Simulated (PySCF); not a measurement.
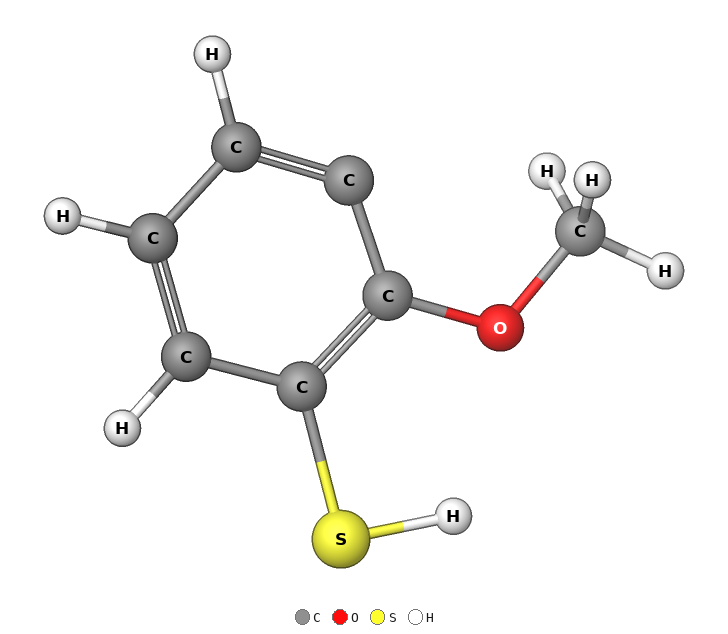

The species is neutral and a spin doublet. The geometry was computed by an optimisation with GFN2-xTB. No frequency run is at hand to confirm it as a minimum. Level of theory: UKS B3LYP, pcH-1 on C H O S, non-relativistic (PySCF 2.14.0).

What does the calculation give?

The species is C₇H₇OS (`COc1[c]cccc1S`).
- ⟨S²⟩ of the determinant: 0.757
- isotropic g value: 2.00263

The PySCF run behind this (16 atoms in its input) took 2.1 min (wall time) on one thread of Arm Neoverse V1, with a peak memory of 0.97 GiB. The host was shared, so the time is rough.
